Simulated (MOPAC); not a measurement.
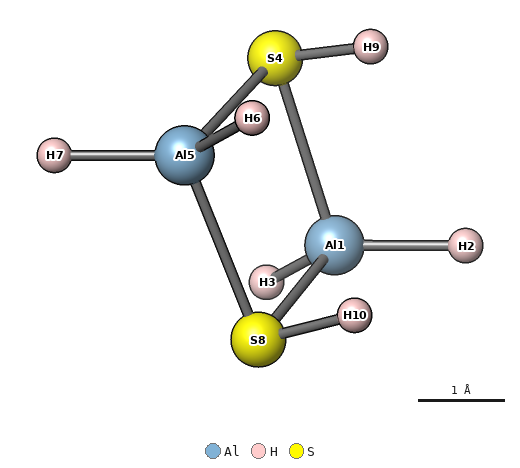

*The input geometry (ball-and-stick view, seen at a tilt; atoms are numbered from 1 in the order of the input). Sticks mark near contacts.*

Bond lengths as drawn: Al–H 1.54 Å, Al–S 2.37 Å and H–S 1.34 Å.

# Geometry relaxation of Al$_{2}$H$_{6}$S$_{2}$ (part 1 of 2)

System: Al$_{2}$H$_{6}$S$_{2}$.
Method: PM6-D3H4, closed shell, dispersion D3H4, in an applied electric field, COSMO solvent hexane (MOPAC 23.2.5).

The geometry comes from this level: GFN2-xTB.

### Input (calc.py)
```python
from ase.calculators.mopac import MOPAC
from ase.optimize import FIRE
from ase.io import read

atoms = read("mol.xyz")
calc = MOPAC(label="job", method="PM6-D3H4", task="1SCF GRADIENTS EPS=1.88 FIELD=(1.0,0.1,0.05) THREADS=1 AUX(PRECISION=6)", relscf=1)
atoms.calc = calc
opt = FIRE(atoms, trajectory="opt.traj")
done = opt.run(fmax=0.1, steps=150)
print("converged:", done)
energy = atoms.get_potential_energy()
print(f"heat of formation: {energy:.6f} eV")
print("heat of formation (kcal/mol): %.4f" % (calc.get_final_heat_of_formation() / 0.0433641153))
print("final positions (A):")
for atom in atoms:
    print(f"{atom.symbol:2s} {atom.x:11.6f} {atom.y:11.6f} {atom.z:11.6f}")
```

### File mol.xyz
```
10

Al    -0.552160    -1.198590     0.933040
H     -2.029780    -0.839400     1.203920
H      0.248040    -2.412590     1.425570
S      0.651380     0.779880     1.454840
Al     1.058470     0.845670    -0.882290
H      0.261780     2.070540    -1.382880
H      2.525590     0.478750    -1.145760
S     -0.311390    -1.016140    -1.420720
H     -0.466140     1.504100     1.278840
H     -1.385790    -0.212210    -1.464560
```

Hardware: 1 thread of Arm Neoverse V2, 24 GiB of memory available, shared host.

Launched with:
```bash
export ASE_MOPAC_COMMAND="mopac PREFIX.mop > /dev/null 2>&1"
python calc.py
```

### Output
```
Step          Energy          fmax
FIRE:    0         0.991784        2.268694
FIRE:    1         0.845936        1.716548
FIRE:    2         0.712945        0.943599
FIRE:    3         0.662871        1.515483
FIRE:    4         0.647665        1.379966
FIRE:    5         0.622111        1.126471
FIRE:    6         0.593109        0.789793
FIRE:    7         0.568380        0.561604
FIRE:    8         0.550532        0.524808
FIRE:    9         0.534729        0.580556
FIRE:   10         0.518647        0.681175
FIRE:   11         0.493766        0.666244
FIRE:   12         0.462090        0.556943
FIRE:   13         0.428822        0.483225
FIRE:   14         0.409493        0.388067
FIRE:   15         0.394061        0.466871
FIRE:   16         0.372608        0.478224
FIRE:   17         0.343955        0.292039
FIRE:   18         0.326680        0.363243
FIRE:   19         0.312424        0.573043
FIRE:   20         0.290771        0.276493
FIRE:   21         0.294899        0.454236
FIRE:   22         0.291074        0.343553
FIRE:   23         0.287264        0.153827
FIRE:   24         0.286716        0.136993
FIRE:   25         0.286628        0.132628
FIRE:   26         0.286411        0.124648
FIRE:   27         0.286225        0.114369
FIRE:   28         0.285956        0.104068
FIRE:   29         0.285676        0.095533
converged: True
heat of formation: 0.285676 eV
heat of formation (kcal/mol): 6.5878
final positions (A):
Al   -0.719765   -1.328944    0.975536
H    -2.172940   -0.950508    1.397683
H     0.288256   -2.424322    1.472786
S     0.682333    0.727988    1.333365
Al    1.021446    0.950662   -0.953647
H     0.503647    2.297879   -1.563342
H     2.557924    0.593737   -1.182477
S    -0.244508   -0.923696   -1.282804
H    -0.431853    1.523178    1.492931
H    -1.484540   -0.465963   -1.690030
```

### Trajectory as extended XYZ (Å, eV, eV/Å), 21 of the 30 frames kept, from step=0 to step=29
```
10
Properties=species:S:1:pos:R:3:forces:R:3 step=0 energy=0.99178
Al   -0.5522   -1.1986    0.9330   -0.8842  -0.6523  -0.1817
H    -2.0298   -0.8394    1.2039   -0.4528   0.0982   0.2017
H     0.2480   -2.4126    1.4256    0.6641  -0.5298   0.2461
S     0.6514    0.7799    1.4548    1.1274  -0.3699  -0.8691
Al    1.0585    0.8457   -0.8823   -1.2002  -0.8483   0.0178
H     0.2618    2.0705   -1.3829    0.0356   0.6314  -0.2690
H     2.5256    0.4788   -1.1458    1.0959  -0.1109  -0.1315
S    -0.3114   -1.0161   -1.4207    1.7425   0.8639   1.1680
H    -0.4661    1.5041    1.2788   -0.9125   0.7586   0.3926
H    -1.3858   -0.2122   -1.4646   -1.2159   0.1590  -0.5749
10
Properties=species:S:1:pos:R:3:forces:R:3 step=1 energy=0.84594
Al   -0.5610   -1.2051    0.9312   -0.6643  -0.7547  -0.0315
H    -2.0343   -0.8384    1.2059   -0.4790   0.0998   0.2099
H     0.2547   -2.4179    1.4280    0.5243  -0.3624   0.1837
S     0.6627    0.7762    1.4461    0.6025  -0.1173  -0.7852
Al    1.0465    0.8372   -0.8821   -0.5965  -0.5930  -0.1480
H     0.2621    2.0769   -1.3856    0.1169   0.5093  -0.2239
H     2.5365    0.4776   -1.1471    0.6369   0.0113  -0.0615
S    -0.2940   -1.0075   -1.4090    1.1166   0.8892   0.9534
H    -0.4753    1.5117    1.2828   -0.4579   0.4476   0.4444
H    -1.3979   -0.2106   -1.4703   -0.7995  -0.1299  -0.5412
10
Properties=species:S:1:pos:R:3:forces:R:3 step=3 energy=0.66287
Al   -0.5956   -1.2441    0.9302   -0.2211  -0.7371   0.3881
H    -2.0589   -0.8334    1.2169   -0.3450   0.0211   0.2040
H     0.2817   -2.4366    1.4375    0.1314   0.0236   0.0375
S     0.6933    0.7701    1.4065   -0.6245   0.3689  -0.2323
Al    1.0173    0.8105   -0.8902    1.0632   0.9575  -0.4994
H     0.2689    2.1025   -1.3970    0.4103   0.0403  -0.0713
H     2.5694    0.4782   -1.1503   -0.3816   0.2459   0.0660
S    -0.2388   -0.9643   -1.3612   -0.9306   0.0478   0.0064
H    -0.4985    1.5347    1.3057    0.5891  -0.2750   0.4355
H    -1.4386   -0.2175   -1.4981    0.3088  -0.6932  -0.3343
10
Properties=species:S:1:pos:R:3:forces:R:3 step=4 energy=0.64767
Al   -0.5962   -1.2460    0.9312   -0.2482  -0.6896   0.3605
H    -2.0597   -0.8334    1.2174   -0.3282   0.0137   0.2032
H     0.2820   -2.4365    1.4376    0.1457   0.0032   0.0466
S     0.6918    0.7710    1.4059   -0.5623   0.3255  -0.2406
Al    1.0199    0.8129   -0.8914    0.9566   0.8785  -0.4663
H     0.2699    2.1026   -1.3971    0.3972   0.0664  -0.0842
H     2.5684    0.4788   -1.1501   -0.3229   0.2334   0.0546
S    -0.2411   -0.9642   -1.3612   -0.8298   0.0678   0.0363
H    -0.4971    1.5340    1.3068    0.5335  -0.2413   0.4253
H    -1.4379   -0.2192   -1.4990    0.2584  -0.6576  -0.3353
10
Properties=species:S:1:pos:R:3:forces:R:3 step=6 energy=0.59311
Al   -0.5994   -1.2546    0.9357   -0.3548  -0.4825   0.2380
H    -2.0639   -0.8332    1.2200   -0.2595  -0.0185   0.2019
H     0.2839   -2.4365    1.4382    0.2033  -0.0799   0.0835
S     0.6847    0.7750    1.4029   -0.2722   0.1247  -0.2731
Al    1.0319    0.8239   -0.8973    0.4833   0.5410  -0.3124
H     0.2749    2.1035   -1.3982    0.3363   0.1843  -0.1424
H     2.5644    0.4817   -1.1495   -0.0554   0.1750   0.0034
S    -0.2515   -0.9633   -1.3607   -0.3764   0.1307   0.1626
H    -0.4904    1.5311    1.3121    0.2741  -0.0844   0.3784
H    -1.4347   -0.2275   -1.5032    0.0212  -0.4903  -0.3399
10
Properties=species:S:1:pos:R:3:forces:R:3 step=7 energy=0.56838
Al   -0.6024   -1.2610    0.9389   -0.4055  -0.3544   0.1593
H    -2.0670   -0.8332    1.2221   -0.2221  -0.0388   0.2029
H     0.2856   -2.4369    1.4389    0.2311  -0.1227   0.1029
S     0.6801    0.7776    1.4002   -0.0715  -0.0140  -0.2889
Al    1.0398    0.8316   -0.9015    0.1784   0.3307  -0.2045
H     0.2788    2.1047   -1.3994    0.2933   0.2639  -0.1820
H     2.5622    0.4839   -1.1491    0.1208   0.1345  -0.0307
S    -0.2582   -0.9623   -1.3597   -0.0749   0.1479   0.2384
H    -0.4860    1.5292    1.3164    0.0942   0.0243   0.3456
H    -1.4330   -0.2336   -1.5068   -0.1438  -0.3714  -0.3429
10
Properties=species:S:1:pos:R:3:forces:R:3 step=9 energy=0.53473
Al   -0.6128   -1.2756    0.9461   -0.4014  -0.1573   0.0213
H    -2.0750   -0.8338    1.2282   -0.1830  -0.0726   0.2122
H     0.2916   -2.4390    1.4413    0.2292  -0.1441   0.1152
S     0.6722    0.7811    1.3921    0.2821  -0.2621  -0.2904
Al    1.0543    0.8480   -0.9107   -0.3302  -0.0352   0.0014
H     0.2889    2.1104   -1.4037    0.2076   0.4122  -0.2581
H     2.5607    0.4892   -1.1490    0.4056   0.0630  -0.0878
S    -0.2693   -0.9588   -1.3549    0.4420   0.1368   0.3506
H    -0.4780    1.5268    1.3278   -0.2217   0.2130   0.2790
H    -1.4326   -0.2482   -1.5170   -0.4302  -0.1537  -0.3434
10
Properties=species:S:1:pos:R:3:forces:R:3 step=10 energy=0.51865
Al   -0.6197   -1.2830    0.9494   -0.3357  -0.1150  -0.0191
H    -2.0795   -0.8344    1.2322   -0.1842  -0.0827   0.2190
H     0.2956   -2.4409    1.4431    0.1897  -0.1126   0.1033
S     0.6703    0.7812    1.3868    0.3643  -0.3237  -0.2672
Al    1.0589    0.8551   -0.9149   -0.4488  -0.1530   0.0656
H     0.2946    2.1152   -1.4071    0.1781   0.4578  -0.2837
H     2.5623    0.4918   -1.1495    0.4520   0.0488  -0.1009
S    -0.2718   -0.9565   -1.3507    0.5615   0.1265   0.3643
H    -0.4756    1.5270    1.3344   -0.2930   0.2526   0.2523
H    -1.4349   -0.2556   -1.5236   -0.4839  -0.0988  -0.3336
10
Properties=species:S:1:pos:R:3:forces:R:3 step=12 energy=0.46209
Al   -0.6379   -1.2993    0.9556   -0.1083  -0.1187  -0.0343
H    -2.0914   -0.8370    1.2432   -0.1972  -0.0988   0.2290
H     0.3059   -2.4459    1.4480    0.0342   0.0220   0.0488
S     0.6718    0.7766    1.3726    0.2488  -0.2571  -0.1425
Al    1.0612    0.8665   -0.9219   -0.3487  -0.2095   0.0762
H     0.3083    2.1317   -1.4182    0.1717   0.4431  -0.2904
H     2.5720    0.4979   -1.1519    0.2834   0.0830  -0.0889
S    -0.2682   -0.9499   -1.3373    0.4157   0.1191   0.2656
H    -0.4754    1.5309    1.3512   -0.1759   0.1567   0.2061
H    -1.4464   -0.2716   -1.5413   -0.3235  -0.1399  -0.2695
10
Properties=species:S:1:pos:R:3:forces:R:3 step=13 energy=0.42882
Al   -0.6483   -1.3085    0.9582   -0.0023  -0.1285  -0.0090
H    -2.0992   -0.8393    1.2510   -0.1764  -0.1140   0.2241
H     0.3116   -2.4483    1.4509   -0.0589   0.0949   0.0173
S     0.6755    0.7715    1.3639    0.0502  -0.1269  -0.0323
Al    1.0585    0.8700   -0.9245   -0.1416  -0.0982   0.0064
H     0.3169    2.1445   -1.4266    0.2101   0.3507  -0.2576
H     2.5801    0.5017   -1.1541    0.0768   0.1273  -0.0633
S    -0.2619   -0.9455   -1.3277    0.1365   0.1017   0.1427
H    -0.4774    1.5347    1.3616    0.0126   0.0218   0.1783
H    -1.4558   -0.2807   -1.5529   -0.1070  -0.2289  -0.2065
10
Properties=species:S:1:pos:R:3:forces:R:3 step=14 energy=0.40949
Al   -0.6587   -1.3190    0.9608    0.0258  -0.0868   0.0270
H    -2.1088   -0.8427    1.2611   -0.1043  -0.1456   0.2041
H     0.3166   -2.4498    1.4541   -0.1264   0.1319  -0.0020
S     0.6796    0.7651    1.3550   -0.1665   0.0228   0.0945
Al    1.0543    0.8724   -0.9270    0.0954   0.1245  -0.0953
H     0.3275    2.1608   -1.4376    0.2742   0.1932  -0.1951
H     2.5889    0.5067   -1.1569   -0.1546   0.1710  -0.0340
S    -0.2541   -0.9400   -1.3167   -0.2066   0.0438  -0.0158
H    -0.4792    1.5387    1.3739    0.2177  -0.1297   0.1434
H    -1.4662   -0.2923   -1.5666    0.1453  -0.3250  -0.1267
10
Properties=species:S:1:pos:R:3:forces:R:3 step=16 energy=0.37261
Al   -0.6790   -1.3417    0.9671   -0.0966   0.1571   0.0334
H    -2.1305   -0.8555    1.2883    0.0902  -0.2222   0.1426
H     0.3217   -2.4479    1.4603   -0.1376   0.0764   0.0054
S     0.6802    0.7544    1.3419   -0.2342   0.1081   0.1991
Al    1.0512    0.8844   -0.9365    0.2007   0.4079  -0.1483
H     0.3596    2.1984   -1.4660    0.3399  -0.0701  -0.0784
H     2.5986    0.5234   -1.1634   -0.3560   0.1778  -0.0046
S    -0.2490   -0.9286   -1.2970   -0.3961  -0.1182  -0.1920
H    -0.4733    1.5406    1.4030    0.2995  -0.2132   0.0676
H    -1.4796   -0.3276   -1.5977    0.2901  -0.3035  -0.0247
```

The MOPAC run behind this (10 atoms in its input) took 1.7 s of wall time on one thread of Arm Neoverse V2. The machine was shared, so the time is rough.
